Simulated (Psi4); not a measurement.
# MnCl2 (SMILES [Cl][Mn][Cl]) at UBLYP/def2-TZVP

What is the vertical sextet–quartet gap of MnCl2 at UBLYP/def2-TZVP? 

The calculation is run with Psi4 1.11.

2 further runs of the same task are left out: 1 that didn't finish, 1 set aside as unsound or not needed.

### Step 1. The structure to begin with

The species is MnCl2 (3 atoms), meant as a sextet with charge 0. As SMILES, `[Cl][Mn][Cl]`. Geometry: a GFN2-xTB relaxation, a rough one for these elements and not checked as a minimum.

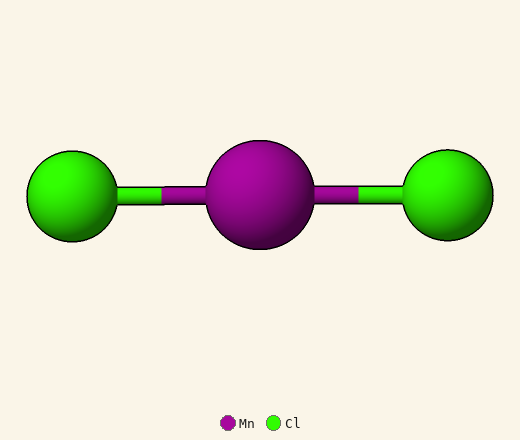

Viewed from a chosen angle; manganese purple, chlorine green.

### Step 2. A single-point energy at UBLYP/def2-TZVP

File cl2mn.xyz:

```xyz
3
Cl2Mn
Mn    -0.006010    -0.003470    -0.000290
Cl    -0.011780    -0.016540     1.975390
Cl     0.017790     0.020000    -1.975100
```

File calc.py:

```python
import psi4

psi4.set_memory('1600 MB')
psi4.set_num_threads(1)
psi4.set_output_file('output.dat', False)

with open('cl2mn.xyz') as f:
    atoms = ''.join(f.readlines()[2:])
molecule = psi4.geometry('0 6\n' + atoms + 'symmetry c1\nno_reorient\nno_com')

options = {'basis': 'def2-TZVP', 'reference': 'uks', 'puream': True, 'e_convergence': 1e-09, 'd_convergence': 1e-08, 'scf_type': 'pk', 'dft_radial_points': 99, 'dft_spherical_points': 590, 'maxiter': 200}
psi4.set_options(options)

result, w = psi4.energy('blyp', molecule=molecule, return_wfn=True)
psi4.oeprop(w, 'LOWDIN_CHARGES', 'MULLIKEN_CHARGES', 'QUADRUPOLE')
print(f'total energy {result:.8f} hartree = {result * 27.211386:.5f} eV')
for k, v in sorted(psi4.core.scalar_variables().items()):
    print(f'{k:45s} {v:18.10f}')
```

Started as:

```sh
python calc.py
```

output.dat:

```text
[...]
  Running in c1 symmetry.
[...]
  Nuclear repulsion =  266.409103819903294
[...]
  Multiplicity = 6
[...]
  Nalpha       = 32
  Nbeta        = 27
[...]
    Number of basis functions: 119
[...]
   @UKS iter   1: -2061.92112174647127    9.33011e+00   4.79622e-02 DIIS/ADIIS
[...]
   @UKS iter  22: -2071.58284365439295   -5.00222e-12   3.15866e-09 DIIS
[...]
   @S^2 Observed:                8.759071224E+00
[...]
    Orbital Energies [Eh]
    ---------------------
    Alpha Occupied:
       1A   -234.296096     2A   -100.706895     3A   -100.706820
       4A    -26.914258     5A    -23.073883     6A    -23.073883
       7A    -23.066657     8A     -9.158965     9A     -9.158879
      10A     -6.983207    11A     -6.983119    12A     -6.982979
      13A     -6.982979    14A     -6.982893    15A     -6.982893
      16A     -3.113575    17A     -2.021259    18A     -2.021259
      19A     -2.016801    20A     -0.747151    21A     -0.728391
      22A     -0.389940    23A     -0.350157    24A     -0.350154
      25A     -0.306196    26A     -0.300486    27A     -0.300484
      28A     -0.290586    29A     -0.290586    30A     -0.248098
      31A     -0.223487    32A     -0.223483
[...]
  @UKS Final Energy: -2071.58284365439295
   => Energetics <=
    Nuclear Repulsion Energy =            266.4091038199032937
    One-Electron Energy =               -3389.1387038633993143
    Two-Electron Energy =                1159.9800167996045275
    DFT Exchange-Correlation Energy =    -108.8332604105011114
    Empirical Dispersion Energy =           0.0000000000000000
    VV10 Nonlocal Energy =                  0.0000000000000000
    Total Energy =                      -2071.5828436543929456
[...]
 Multipole Moments:
 ------------------------------------------------------------------------------------
     Multipole            Electronic (a.u.)      Nuclear  (a.u.)        Total (a.u.)
 ------------------------------------------------------------------------------------
 L = 1.  Multiply by 2.5417464519 to convert [e a0] to [Debye]
 Dipole X            :          0.0805075           -0.0908580           -0.0103505
 Dipole Y            :          0.0468141           -0.0527801           -0.0059659
 Dipole Z            :          0.0029819           -0.0043842           -0.0014023
 Magnitude           :                                                    0.0120288
 L = 2.  Multiply by 1.3450342976 to convert [e a0^2] to [Debye ang]
 Quadrupole XX       :        -28.9284299            0.0308622          -28.8975677
 Quadrupole XY       :         -0.0356958            0.0352902           -0.0004055
[...]
  Mulliken Charges: (a.u.)
   Center  Symbol    Alpha    Beta     Spin     Total
       1    MN    14.42447  9.81974  4.60473  0.75580
       2    CL     8.78767  8.59020  0.19747 -0.37787
       3    CL     8.78786  8.59006  0.19780 -0.37793
   Total alpha = 32.00000, Total beta = 27.00000, Total charge =  0.00000
  Lowdin Charges: (a.u.)
   Center  Symbol    Alpha    Beta     Spin     Total
       1    MN    14.87832 10.35438  4.52394 -0.23270
       2    CL     8.56086  8.32301  0.23785  0.11613
       3    CL     8.56082  8.32260  0.23822  0.11658
[...]
```

On the terminal:

```text
total energy -2071.58284365 hartree = -56370.64039 eV
CURRENT ENERGY                                  -2071.5828436544
CURRENT REFERENCE ENERGY                        -2071.5828436544
DD SOLVATION ENERGY                                 0.0000000000
DFT FUNCTIONAL TOTAL ENERGY                     -2071.5828436544
DFT TOTAL ENERGY                                -2071.5828436544
DFT VV10 ENERGY                                     0.0000000000
DFT XC ENERGY                                    -108.8332604105
GRID ELECTRONS ALPHA                               31.9999996918
GRID ELECTRONS BETA                                26.9999996690
GRID ELECTRONS TOTAL                               58.9999993607
NUCLEAR REPULSION ENERGY                          266.4091038199
ONE-ELECTRON ENERGY                             -3389.1387038634
PCM POLARIZATION ENERGY                             0.0000000000
PE ENERGY                                           0.0000000000
SCF ITERATION ENERGY                            -2071.5828436544
SCF ITERATIONS                                     22.0000000000
SCF TOTAL ENERGY                                -2071.5828436544
TWO-ELECTRON ENERGY                              1159.9800167996
XC GRID RADIAL POINTS                              99.0000000000
XC GRID SPHERICAL POINTS                          590.0000000000
XC GRID TOTAL POINTS                           165858.0000000000
```

Run time: 27 s. Hardware: 1 thread of Intel Xeon Platinum 8488C (Sapphire Rapids), shared host; peak memory 0.73 GiB.

### Step 3. The quartet at the same level

File job.json:

```json
{
  "schema_name": "qcschema_input",
  "schema_version": 1,
  "molecule": {
    "schema_name": "qcschema_molecule",
    "schema_version": 2,
    "symbols": ["Mn", "Cl", "Cl"],
    "geometry": [-0.01135725, -0.00655735, -0.00054802, -0.02226097, -0.03125607, 3.73294609, 0.03361823, 0.03779452, -3.73239807],
    "molecular_charge": 0,
    "molecular_multiplicity": 4,
    "fix_symmetry": "c1"
  },
  "driver": "energy",
  "model": {
    "method": "blyp",
    "basis": "def2-TZVP"
  },
  "keywords": {
    "reference": "uks",
    "puream": true,
    "e_convergence": 1e-09,
    "d_convergence": 1e-08,
    "scf_type": "pk",
    "dft_radial_points": 99,
    "dft_spherical_points": 590,
    "maxiter": 200,
    "scf_properties": ["MAYER_INDICES", "WIBERG_LOWDIN_INDICES", "QUADRUPOLE"]
  }
}
```

Started as:

```sh
psi4 --qcschema job.json -n 1 --memory 1600MB
```

stdout:

```text
[...]
  Running in c1 symmetry.
[...]
  Nuclear repulsion =  266.409103870107003
[...]
  Multiplicity = 4
[...]
  Nalpha       = 31
  Nbeta        = 28
[...]
    Number of basis functions: 119
[...]
   @UKS iter   1: -2061.32674222598735    9.92449e+00   4.86085e-02 DIIS/ADIIS
[...]
   @UKS iter  23: -2071.53521125136785   -2.22826e-11   9.14073e-09 DIIS
[...]
   @S^2 Observed:                3.801176391E+00
[...]
    Orbital Energies [Eh]
    ---------------------
    Alpha Occupied:
       1A   -234.304128     2A   -100.731736     3A   -100.731662
       4A    -26.915821     5A    -23.081097     6A    -23.074358
       7A    -23.070028     8A     -9.182581     9A     -9.182498
      10A     -7.007843    11A     -7.007759    12A     -7.006069
      13A     -7.005985    14A     -7.005939    15A     -7.005856
      16A     -3.092419    17A     -2.013626    18A     -1.993469
      19A     -1.987780    20A     -0.760493    21A     -0.742709
      22A     -0.395485    23A     -0.352532    24A     -0.343833
      25A     -0.318843    26A     -0.312233    27A     -0.310323
      28A     -0.272134    29A     -0.266204    30A     -0.225064
      31A     -0.224542
[...]
  @UKS Final Energy: -2071.53521125136785
   => Energetics <=
    Nuclear Repulsion Energy =            266.4091038701070033
    One-Electron Energy =               -3388.3981640163533484
    Two-Electron Energy =                1159.1560828164006125
    DFT Exchange-Correlation Energy =    -108.7022339215222644
    Empirical Dispersion Energy =           0.0000000000000000
    VV10 Nonlocal Energy =                  0.0000000000000000
    Total Energy =                      -2071.5352112513678549
[...]
 Multipole Moments:
 ------------------------------------------------------------------------------------
     Multipole            Electronic (a.u.)      Nuclear  (a.u.)        Total (a.u.)
 ------------------------------------------------------------------------------------
 L = 1.  Multiply by 2.5417464519 to convert [e a0] to [Debye]
 Dipole X            :          0.0236805           -0.0188124            0.0048680
 Dipole Y            :         -0.0019403            0.0007863           -0.0011540
 Dipole Z            :          0.0000100           -0.0000000            0.0000100
 Magnitude           :                                                    0.0050030
 L = 2.  Multiply by 1.3450342976 to convert [e a0^2] to [Debye ang]
 Quadrupole XX       :        -30.1305395            0.0640093          -30.0665301
 Quadrupole XY       :         -5.2869822            5.2609693           -0.0260130
[...]
```

The result, in JSON:

```text
{
 "driver": "energy",
 "model": {
  "method": "blyp",
  "basis": "def2-TZVP"
 },
 "success": true,
 "return_result": -2071.535211251368,
 "properties": {
  "calcinfo_nbasis": 119,
  "calcinfo_nmo": 119,
  "calcinfo_nalpha": 31,
  "calcinfo_nbeta": 28,
  "calcinfo_natom": 3,
  "nuclear_repulsion_energy": 266.409103870107,
  "return_energy": -2071.535211251368,
  "scf_one_electron_energy": -3388.3981640163533,
  "scf_two_electron_energy": 1159.1560828164006,
  "scf_xc_energy": -108.70223392152226,
  "scf_dipole_moment": [0.004868032991058039, -0.0011539795485738247, 9.968634438293903e-06],
  "scf_total_energy": -2071.535211251368,
  "scf_iterations": 23
 }
}
```

It took 28 s on 1 thread of Intel Xeon Platinum 8488C (Sapphire Rapids), shared host; peak memory 0.73 GiB.

### Step 4. Results

Level: UBLYP/def2-TZVP.

```
                                       quantity           value
                           sextet: total energy  -2071.58284 Eh
                          sextet: dipole moment          0.03 D
     sextet: HOMO energy (highest over α and β)        -6.08 eV
      sextet: LUMO energy (lowest over α and β)        -4.32 eV
                                   sextet: ⟨S²⟩           8.759
                          quartet: total energy  -2071.53521 Eh
                         quartet: dipole moment          0.01 D
    quartet: HOMO energy (highest over α and β)        -5.01 eV
                                  quartet: ⟨S²⟩           3.801
vertical energy of the quartet above the sextet        1.296 eV
```

At this shape the quartet lies 1.30 eV (125 kJ/mol) above the sextet. Mulliken charges (sextet) run from -0.38 on Cl3 to +0.76 on Mn1.
